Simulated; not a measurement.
# SiH5Se: geometry relaxation

- system: SiH5Se, multiplicity 2
- method: UKS BHLYP-D4/def2-SVP

The input holds or restrains some coordinates. It belongs to a series of runs on one base structure; here: pulled along the bonds that form and break, towards end B. Figures and captions count atoms from 1; the log counts them from 0 in places.

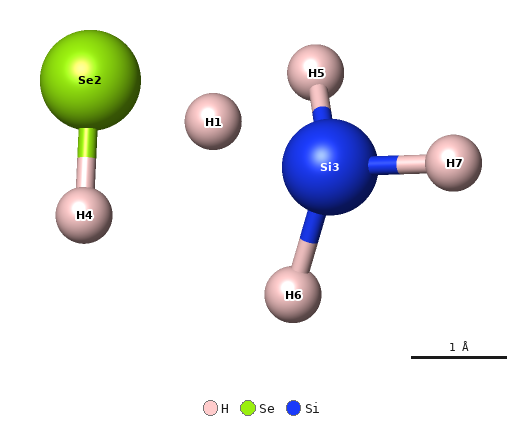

Figure 1. The input geometry (ball-and-stick view, seen at a tilt; atoms are numbered from 1 in the order of the input). Bond lengths as drawn: H–Se 1.44 Å and H–Si 1.46 Å.

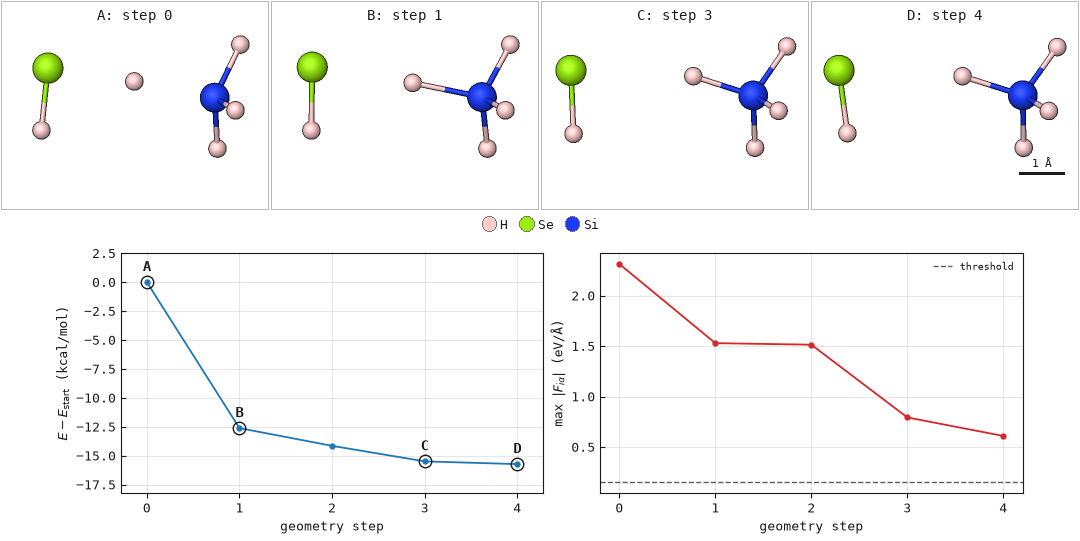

Figure 2. Frames of the restrained relaxation (ball-and-stick view, seen at a tilt) above the curves, on which the letters mark them (the first geometry is step 0 here and step 1 in the log).

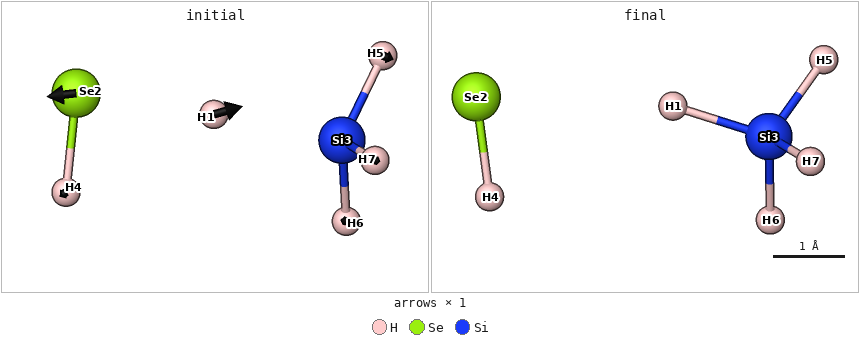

Figure 3. Before (left) and after (right) the restrained relaxation, at one scale (ball-and-stick view, seen at a tilt). The black arrows give the displacements, at true length. The energy falls by 15.7 kcal/mol in 4 geometry steps. The largest force component goes from 2.3 to 0.61 eV/Å. The largest moves after the best rigid fit, 0.43 Å, are those of H1 and Se2. By element the largest moves are Se 0.43 Å, H 0.43 Å, Si 0.07 Å. Among the contacts that change: H1–Si3 1.868 → 1.445 Å, Si3–H5 1.456 → 1.480 Å, Se2–H4 1.439 → 1.463 Å. New bonds form: H1–Si3 (1.87 → 1.45 Å). Among the angles that change: H5–Si3–H7 113.7° → 109.7°, H6–Si3–H7 113.2° → 109.4°, H5–Si3–H6 113.3° → 109.5°. (Atoms are counted from 1 in the order of the input.)

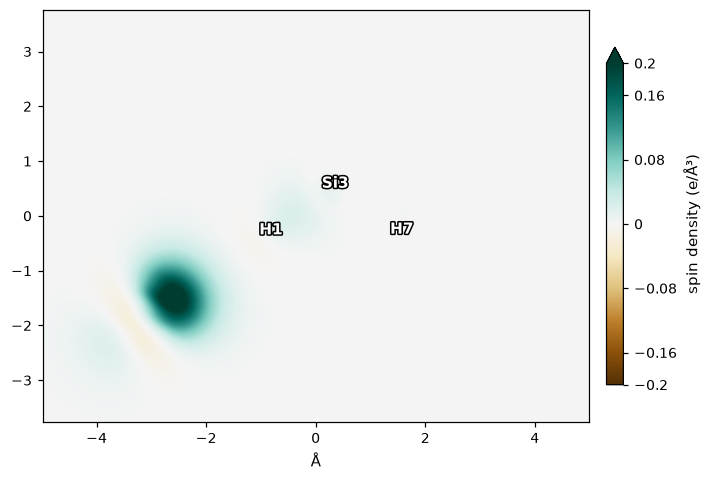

Figure 4. Spin density (α minus β) on the plane of atoms H1, Si3 and H7. The unpaired spin (1 electron) lies mostly on Se2 (about 0.9), in electrons by Hirshfeld's partition.

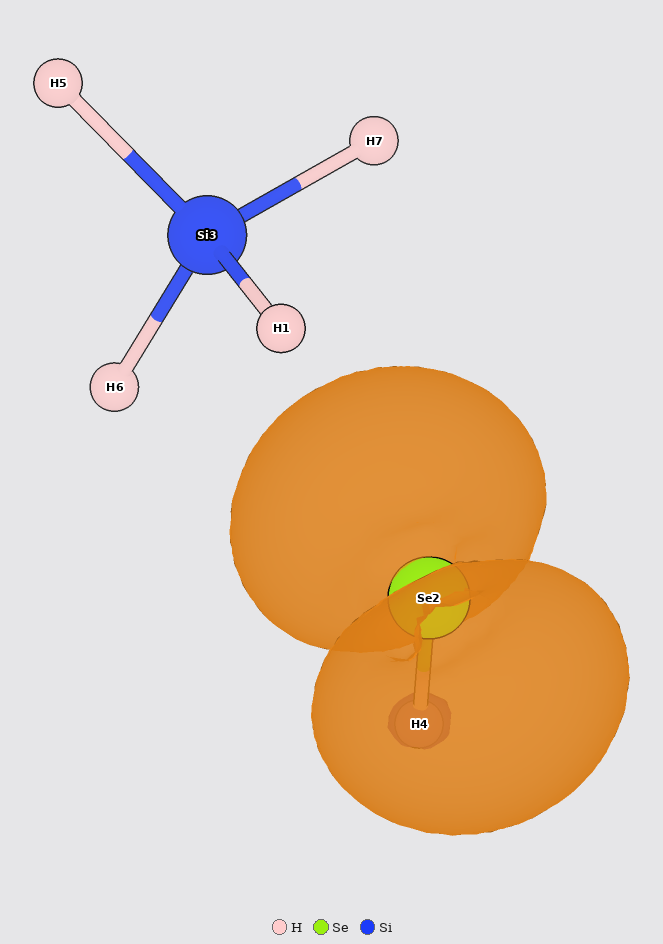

Figure 5. Isosurfaces of the spin density (α minus β) at +0.03 (orange) and −0.03 e/Å³ (purple), seen at an oblique angle. The unpaired spin (1 electron) lies mostly on Se2 (about 0.9), in electrons by Hirshfeld's partition.

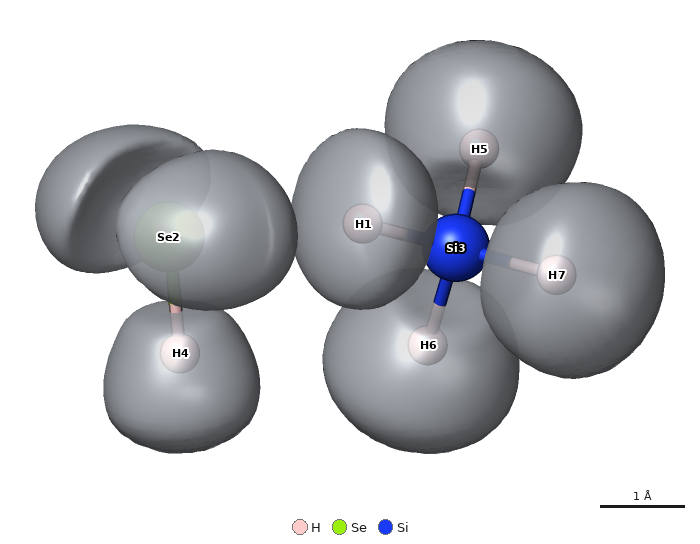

Figure 6. Isosurface of the ELF at 0.8 (grey), seen at a tilt. Core shells and regions of very low density are left out. Si–H (1.45 Å): the ELF climbs to about 1 towards the hydrogen, as it does in any bond to H.

The input that produced these results follows, with the program's output.

Input:
```yaml
crystal:
  periodic: [false, false, false]
  atoms:
    - { symbol: H, position_ang: [-0.4574, -0.2527, 0.4993] }
    - { symbol: Se, position_ang: [-1.0904, -0.9659, 2.2511] }
    - { symbol: Si, position_ang: [0.2072, 0.448, -1.1001] }
    - { symbol: H, position_ang: [0.2986, -1.0008, 2.6262] }
    - { symbol: H, position_ang: [-0.7038, -0.0167, -2.1362] }
    - { symbol: H, position_ang: [1.5498, -0.1041, -1.2238] }
    - { symbol: H, position_ang: [0.1959, 1.8922, -0.9163] }
magnetization:
  spin_polarized: true
  initial_magnetization: 1
basis:
  gaussian: { orbitals: def2-SVP }
hamiltonian:
  xc: { name: BHLYP }
  dispersion: d4
relax:
  f_tol: 0.15
  max_steps: 25
  restrain:
    - { distance: [0, 2], at: 1.42, k: 30.0 }
    - { distance: [1, 0], at: 2.81, k: 30.0 }
output:
  orbitals: {}
```

Command:
```bash
dft run input.yaml --threads 2 --pin off --max-ram 3072MiB --backend cpu --events-out ev --progress --plain --runs-dir out
```

What the program printed:
```
The last accepted step is kept in [file] (removed where the run ends without a failure and the disk answers)
Engine: dft, aarch64-unknown-linux-gnu
Functional definition: BHLYP
  parameter a = 0.5
  exchange = (1 - a)*b88_x + a*exact_x
  correlation = lyp_c
780 factors; integrals over basis functions are off by at most 5.4e-4 eV
mean field evaluation 1: about -73295.2091 eV, gradient 5.9e0 eV
mean field evaluation 2: about -73295.5054 eV, gradient 3.5e0 eV
mean field evaluation 4: about -73295.6020 eV, gradient 4.4e-1 eV
mean field evaluation 8: about -73295.6128 eV, gradient 4.4e-2 eV
mean field evaluation 16: about -73295.6129 eV, gradient 6.6e-5 eV
mean field -73295.61285908 eV, -2693.5640910203 hartree, gradient 3.8e-6 eV, S^2 0.766833; 2 other end points of the search recorded, 0 dependent functions left out
the calculation of the forces begins
reference -73295.61301917 eV, -2693.5640969035 hartree; 27, 26 occupied and 48, 49 virtual orbitals, 780 factors
relax step   1: F+E_penalty+E_count = -73295.74447939 eV  Δ(F+E_penalty+E_count) = +0.000e0 eV  max|allowed force component| = 2.315e0 eV/Å  E_restraint = 12.99023698 eV  max|allowed force component, restraints' pulls added| = 3.444e1 eV/Å  Δτ_max = 0.0000 Å  (69 SCF iters, accepted)
  distance H 0 - Si 2 = 1.8684 Å
  distance Se 1 - H 0 = 1.9945 Å
these checks for a lower state are left out or cut short: starts, cluster_reference, orbital_swaps, neighbouring_geometries, increment
780 factors; integrals over basis functions are off by at most 5.8e-4 eV
mean field evaluation 32: about -73296.1774 eV, gradient 1.7e-5 eV
mean field -73296.17742508 eV, -2693.5848384382 hartree, gradient 1.9e-5 eV, S^2 0.754828; 0 other end points of the search recorded, 0 dependent functions left out
the calculation of the forces begins
reference -73296.17758840 eV, -2693.5848444400 hartree; 27, 26 occupied and 48, 49 virtual orbitals, 780 factors
relax step   2: F+E_penalty+E_count = -73296.29155906 eV  Δ(F+E_penalty+E_count) = -5.471e-1 eV  max|allowed force component| = 1.529e0 eV/Å  E_restraint = 4.15043761 eV  max|allowed force component, restraints' pulls added| = 1.920e1 eV/Å  Δτ_max = 0.1950 Å  (47 SCF iters, accepted)
  distance H 0 - Si 2 = 1.6095 Å
  distance Se 1 - H 0 = 2.3193 Å
these checks for a lower state are left out or cut short: starts, cluster_reference, orbital_swaps, neighbouring_geometries, increment
780 factors; integrals over basis functions are off by at most 6.0e-4 eV
mean field -73296.25106690 eV, -2693.5875447251 hartree, gradient 9.4e-6 eV, S^2 0.753492; 0 other end points of the search recorded, 0 dependent functions left out
the calculation of the forces begins
reference -73296.25123345 eV, -2693.5875508460 hartree; 27, 26 occupied and 48, 49 virtual orbitals, 780 factors
relax step   3: F+E_penalty+E_count = -73296.35782994 eV  Δ(F+E_penalty+E_count) = -6.627e-2 eV  max|allowed force component| = 1.514e0 eV/Å  E_restraint = 0.18788371 eV  max|allowed force component, restraints' pulls added| = 2.975e0 eV/Å  Δτ_max = 0.1924 Å  (49 SCF iters, accepted)
  distance H 0 - Si 2 = 1.4025 Å
  distance Se 1 - H 0 = 2.6995 Å
these checks for a lower state are left out or cut short: starts, cluster_reference, orbital_swaps, neighbouring_geometries, increment
780 factors; integrals over basis functions are off by at most 6.0e-4 eV
mean field -73296.31372098 eV, -2693.5898472202 hartree, gradient 8.2e-6 eV, S^2 0.753465; 0 other end points of the search recorded, 0 dependent functions left out
the calculation of the forces begins
reference -73296.31388864 eV, -2693.5898533815 hartree; 27, 26 occupied and 48, 49 virtual orbitals, 780 factors
relax step   4: F+E_penalty+E_count = -73296.41611334 eV  Δ(F+E_penalty+E_count) = -5.828e-2 eV  max|allowed force component| = 7.932e-1 eV/Å  E_restraint = 0.01298130 eV  max|allowed force component, restraints' pulls added| = 6.874e-1 eV/Å  Δτ_max = 0.2000 Å  (51 SCF iters, accepted)
  distance H 0 - Si 2 = 1.4365 Å
  distance Se 1 - H 0 = 2.7857 Å
these checks for a lower state are left out or cut short: starts, cluster_reference, orbital_swaps, neighbouring_geometries, increment
780 factors; integrals over basis functions are off by at most 6.0e-4 eV
mean field -73296.32478075 eV, -2693.5902536591 hartree, gradient 2.6e-6 eV, S^2 0.753447; 0 other end points of the search recorded, 0 dependent functions left out
the calculation of the forces begins
reference -73296.32494845 eV, -2693.5902598221 hartree; 27, 26 occupied and 48, 49 virtual orbitals, 780 factors
relax step   5: F+E_penalty+E_count = -73296.42638177 eV  Δ(F+E_penalty+E_count) = -1.027e-2 eV  max|allowed force component| = 6.095e-1 eV/Å  E_restraint = 0.00967073 eV  max|allowed force component, restraints' pulls added| = 3.533e-2 eV/Å  Δτ_max = 0.0903 Å  (52 SCF iters, accepted)
  distance H 0 - Si 2 = 1.4454 Å
  distance Se 1 - H 0 = 2.8104 Å
780 factors; integrals over basis functions are off by at most 6.0e-4 eV
mean field evaluation 64: about -73296.0840 eV, gradient 5.0e0 eV
mean field evaluation 96: about -73296.3140 eV, gradient 9.7e-1 eV
mean field -73296.32478075 eV, -2693.5902536591 hartree, gradient 2.6e-6 eV, S^2 0.753447; 3 other end points of the search recorded, 0 dependent functions left out
the calculation of the forces begins
reference -73296.32494845 eV, -2693.5902598221 hartree; 27, 26 occupied and 48, 49 virtual orbitals, 780 factors
Total energy: -73296.42654948 eV, -2693.5939935910 hartree
Atom 0 at    -0.515288    -0.074122     0.109971 Å, force    -0.345160    -0.257571     0.603613 eV/Å
Atom 1 at    -1.117276    -1.129701     2.644093 Å, force    -0.036944    -0.007666     0.011696 eV/Å
Atom 2 at     0.151062     0.434027    -1.067700 Å, force     0.357874     0.261934    -0.609532 eV/Å
Atom 3 at     0.341702    -1.048542     2.715628 Å, force     0.035326     0.001238     0.000151 eV/Å
Atom 4 at    -0.611822     0.039180    -2.272874 Å, force    -0.002069     0.000905    -0.006908 eV/Å
Atom 5 at     1.518433    -0.130723    -1.139708 Å, force    -0.004003    -0.003534     0.003188 eV/Å
Atom 6 at     0.233088     1.909882    -0.989210 Å, force    -0.005024     0.004693    -0.002207 eV/Å
Dipole moment:     0.144244     0.022288    -0.028153 e Å
```

Trajectory as extended XYZ (Å, eV, eV/Å), 5 frames, from step=1 to step=5:
```
7
Properties=species:S:1:pos:R:3:forces:R:3 step=1 energy=-73295.74448
H    -0.4574   -0.2527    0.4993    0.5671   0.6354  -1.4369
Se   -1.0904   -0.9659    2.2511   -0.4253   0.1471  -0.4838
Si    0.2072    0.4480   -1.1001   -0.9082  -1.0110   2.3145
H     0.2986   -1.0008    2.6262    0.5613  -0.0196   0.1661
H    -0.7038   -0.0167   -2.1362   -0.1968  -0.0702  -0.3553
H     1.5498   -0.1041   -1.2238    0.3707  -0.0905  -0.1382
H     0.1959    1.8922   -0.9163    0.0313   0.4087  -0.0665
7
Properties=species:S:1:pos:R:3:forces:R:3 step=2 energy=-73296.29156
H    -0.3935   -0.1818    0.3293    0.5756   0.6249  -1.4255
Se   -1.1333   -1.0123    2.3645   -0.1682  -0.0412   0.0694
Si    0.1847    0.4240   -1.0453   -0.6326  -0.6800   1.5295
H     0.3002   -1.0013    2.6280    0.1401  -0.0043   0.0393
H    -0.7035   -0.0164   -2.1358   -0.0163   0.0118  -0.0956
H     1.5494   -0.1039   -1.2240    0.0839  -0.0008  -0.0617
H     0.1958    1.8917   -0.9166    0.0176   0.0896  -0.0553
7
Properties=species:S:1:pos:R:3:forces:R:3 step=3 energy=-73296.35783
H    -0.3274   -0.1113    0.1629   -0.6488  -0.6674   1.5144
Se   -1.1872   -1.0805    2.5312    0.4311   0.0081   0.0651
Si    0.1778    0.4178   -1.0337    0.5786   0.5823  -1.2998
H     0.2917   -1.0020    2.6277   -0.4400  -0.0304  -0.0115
H    -0.7021   -0.0145   -2.1399    0.0293   0.0424  -0.0961
H     1.5501   -0.1021   -1.2274    0.0228   0.0375  -0.0815
H     0.1970    1.8926   -0.9206    0.0270   0.0276  -0.0905
7
Properties=species:S:1:pos:R:3:forces:R:3 step=4 energy=-73296.41611
H    -0.5102   -0.0765    0.0897   -0.3783  -0.3500   0.7932
Se   -1.1115   -1.1135    2.6042   -0.0146  -0.0126   0.0283
Si    0.1565    0.4348   -1.0755    0.3539   0.3240  -0.7871
H     0.3389   -1.0712    2.8030    0.0056   0.0036  -0.0111
H    -0.6270    0.0400   -2.2693    0.0425   0.0300  -0.0209
H     1.5255   -0.1238   -1.1701   -0.0224  -0.0028   0.0232
H     0.2277    1.9102   -0.9817    0.0134   0.0078  -0.0256
7
Properties=species:S:1:pos:R:3:forces:R:3 step=5 energy=-73296.42638
H    -0.5153   -0.0741    0.1100   -0.3452  -0.2576   0.6036
Se   -1.1173   -1.1297    2.6441   -0.0369  -0.0077   0.0117
Si    0.1511    0.4340   -1.0677    0.3579   0.2619  -0.6095
H     0.3417   -1.0485    2.7156    0.0353   0.0012   0.0002
H    -0.6118    0.0392   -2.2729   -0.0021   0.0009  -0.0069
H     1.5184   -0.1307   -1.1397   -0.0040  -0.0035   0.0032
H     0.2331    1.9099   -0.9892   -0.0050   0.0047  -0.0022
```

Summary:

- outcome: converged under the restraints of the input
- total energy: −73296.4265 eV
- mean-field energy: −73296.3249 eV
- ⟨S²⟩: 0.753
- largest force (length of the vector) at the end, held atoms and coordinates included: 0.754 eV/Å
- hardware: 2 threads of Arm Neoverse V1, 24 GiB of memory available, shared host
- wall time: 20 s (CPU time 38 s)
- peak memory: 0.21 GiB
